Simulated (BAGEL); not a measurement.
**SiCl3F (trichlorofluorosilane) at HF/3-21G (density fitting with cc-pvqz-jkfit)**

Aim: the vertical singlet–triplet gap of SiCl3F (trichlorofluorosilane) at HF/3-21G (density fitting with cc-pvqz-jkfit), from 2 runs. 

The results are computed with BAGEL 1.2.2.

1 further run of the same task is left out (set aside as unsound or not needed).

## 1. The molecule

SiCl3F: 5 atoms, total charge 0, spin state singlet. As SMILES, `F[Si](Cl)(Cl)Cl`. Geometry: relaxed at PBE0-D4/def2-TZVP.

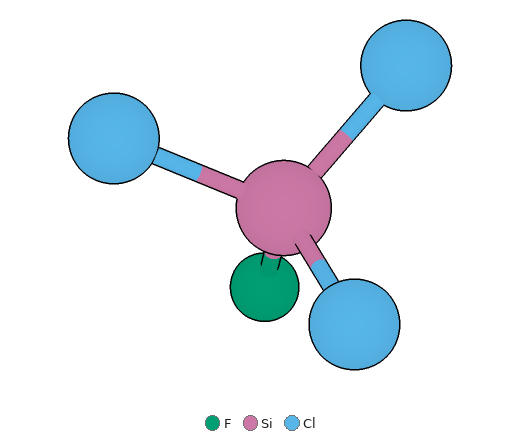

The structure, seen from a chosen angle (fluorine teal, silicon pink, chlorine blue).

## 2. The energy at HF/3-21G (density fitting with cc-pvqz-jkfit)

calc.json

```json
{ "bagel" : [

{
  "title" : "molecule",
  "basis" : "3-21g",
  "df_basis" : "cc-pvqz-jkfit",
  "angstrom" : true,
  "geometry" : [
    { "atom" : "F", "xyz" : [    0.865040,   -0.916770,    1.050170 ] },
    { "atom" : "Si", "xyz" : [    0.034630,   -0.036690,    0.042040 ] },
    { "atom" : "Cl", "xyz" : [   -1.606480,    0.640470,    0.993830 ] },
    { "atom" : "Cl", "xyz" : [   -0.482630,   -1.187850,   -1.527970 ] },
    { "atom" : "Cl", "xyz" : [    1.189430,    1.500840,   -0.558060 ] }
  ]
},
{ "title" : "hf" },
{ "title" : "print", "file" : "orbitals.molden", "orbitals" : true }

]}
```

On the command line:

```console
$ BAGEL_NUM_THREADS=1 BAGEL calc.json > calc.out
```

What it wrote:

```text
* using 1 threads per process

  ===============================================================
  ===============================================================

  *** Geometry ***

  { "atom" : "F", "xyz" : [      1.634689,     -1.732444,      1.984534 ] },
  { "atom" : "Si", "xyz" : [      0.065441,     -0.069334,      0.079444 ] },
  { "atom" : "Cl", "xyz" : [     -3.035807,      1.210313,      1.878067 ] },
  { "atom" : "Cl", "xyz" : [     -0.912039,     -2.244711,     -2.887445 ] },
  { "atom" : "Cl", "xyz" : [      2.247697,      2.836177,     -1.054581 ] },

  Number of auxiliary basis functions:      698

  Since a DF basis is specified, we compute 2- and 3-index integrals:
    o Being stored without compression. Storage requirement is 0.021 GB

  Number of basis functions:       61
  Number of electrons      :       74

    * METHOD: MOLECULE                             0.29

  *** RHF ***

  === Nuclear Repulsion ===
   451.5872189602

      * DIIS with orbital gradients will be used.

  === RHF iteration (3-21g) ===
      0      -1758.21520503          0.01703624           0.08
      1      -1758.33165532          0.00948405           0.08
      2      -1758.35923696          0.00075099           0.08
      3      -1758.35962161          0.00022652           0.08
      4      -1758.35967227          0.00003660           0.08
      5      -1758.35967389          0.00000897           0.07
      6      -1758.35967397          0.00000190           0.08
      7      -1758.35967397          0.00000042           0.08
      8      -1758.35967397          0.00000017           0.08
      9      -1758.35967397          0.00000005           0.08
     10      -1758.35967397          0.00000001           0.08
    * SCF iteration converged.

    * Permanent dipole moment:
           (    0.018617,    -0.019790,     0.022631) a.u.

    * METHOD: HF                                   0.98

    * METHOD: PRINT                                0.00

  ===============================================================
```

Wall time 1.4 s (1 thread of Intel Xeon 6975P-C (Granite Rapids), shared host); peak memory 0.14 GiB.

## 3. The triplet, same level

calc.json

```json
{ "bagel": [

{
  "title": "molecule",
  "basis": "3-21g",
  "df_basis": "cc-pvqz-jkfit",
  "angstrom": true,
  "geometry": [
    { "atom": "F", "xyz": [    0.865040,   -0.916770,    1.050170 ] },
    { "atom": "Si", "xyz": [    0.034630,   -0.036690,    0.042040 ] },
    { "atom": "Cl", "xyz": [   -1.606480,    0.640470,    0.993830 ] },
    { "atom": "Cl", "xyz": [   -0.482630,   -1.187850,   -1.527970 ] },
    { "atom": "Cl", "xyz": [    1.189430,    1.500840,   -0.558060 ] }
  ]
},
{
  "title": "uhf",
  "nopen": 2
},
{
  "title": "print",
  "file": "orbitals.molden",
  "orbitals": true
}

]}
```

On the command line:

```console
$ BAGEL_NUM_THREADS=1 BAGEL calc.json > calc.out
```

What it wrote:

```text
* using 1 threads per process

  ===============================================================
  ===============================================================

  *** Geometry ***

  { "atom" : "F", "xyz" : [      1.634689,     -1.732444,      1.984534 ] },
  { "atom" : "Si", "xyz" : [      0.065441,     -0.069334,      0.079444 ] },
  { "atom" : "Cl", "xyz" : [     -3.035807,      1.210313,      1.878067 ] },
  { "atom" : "Cl", "xyz" : [     -0.912039,     -2.244711,     -2.887445 ] },
  { "atom" : "Cl", "xyz" : [      2.247697,      2.836177,     -1.054581 ] },

  Number of auxiliary basis functions:      698

  Since a DF basis is specified, we compute 2- and 3-index integrals:
    o Being stored without compression. Storage requirement is 0.021 GB

  Number of basis functions:       61
  Number of electrons      :       74

    * METHOD: MOLECULE                             0.29

  *** Open-shell HF ***

  === Nuclear Repulsion ===
   451.5872189602

      * DIIS with orbital gradients will be used.

  === UHF iteration (3-21g) ===
      0      -1757.91420580          0.03173748           0.16
      1      -1758.00635844          0.02102253           0.16
      2      -1758.03019587          0.01254240           0.15
      3      -1758.04221330          0.00071052           0.16
      4      -1758.04361359          0.00045156           0.15
      5      -1758.04454159          0.00018714           0.16
      6      -1758.04470329          0.00004302           0.15
      7      -1758.04471014          0.00001475           0.15
      8      -1758.04471103          0.00000821           0.15
      9      -1758.04471128          0.00000385           0.15
     10      -1758.04471132          0.00000421           0.15
     11      -1758.04471131          0.00000374           0.16
     12      -1758.04471127          0.00000229           0.15
     13      -1758.04471126          0.00000156           0.16
     14      -1758.04471126          0.00000079           0.15
     15      -1758.04471126          0.00000036           0.15
     16      -1758.04471126          0.00000020           0.15
     17      -1758.04471126          0.00000012           0.15
     18      -1758.04471126          0.00000009           0.15
     19      -1758.04471126          0.00000010           0.16
     20      -1758.04471126          0.00000009           0.15
     21      -1758.04471126          0.00000006           0.15
     22      -1758.04471126          0.00000002           0.15
     23      -1758.04471126          0.00000002           0.15
     24      -1758.04471126          0.00000001           0.16
     25      -1758.04471126          0.00000001           0.15
    * SCF iteration converged.

    * S^2 (UHF) is 2.0258

    * Permanent dipole moment:
           (   -0.028265,     0.030014,    -0.034289) a.u.

    * METHOD: UHF                                  4.13

    * METHOD: PRINT                                0.00

  ===============================================================
```

Wall time 4.8 s (1 thread of Intel Xeon 6975P-C (Granite Rapids), shared host); peak memory 0.14 GiB.

## 4. Summary of results

At HF/3-21G (density fitting with cc-pvqz-jkfit):

```
                                        quantity           value
                           singlet: total energy  -1758.35967 Eh
                          singlet: dipole moment          0.09 D
                            singlet: HOMO energy       -13.73 eV
                            singlet: LUMO energy         2.43 eV
                          singlet: HOMO–LUMO gap        16.16 eV
                           triplet: total energy  -1758.04471 Eh
                          triplet: dipole moment          0.14 D
                                   triplet: ⟨S²⟩           2.026
vertical energy of the triplet above the singlet        8.571 eV
```

**Reading.** At this shape the triplet lies 8.57 eV (198 kcal/mol) above the singlet.
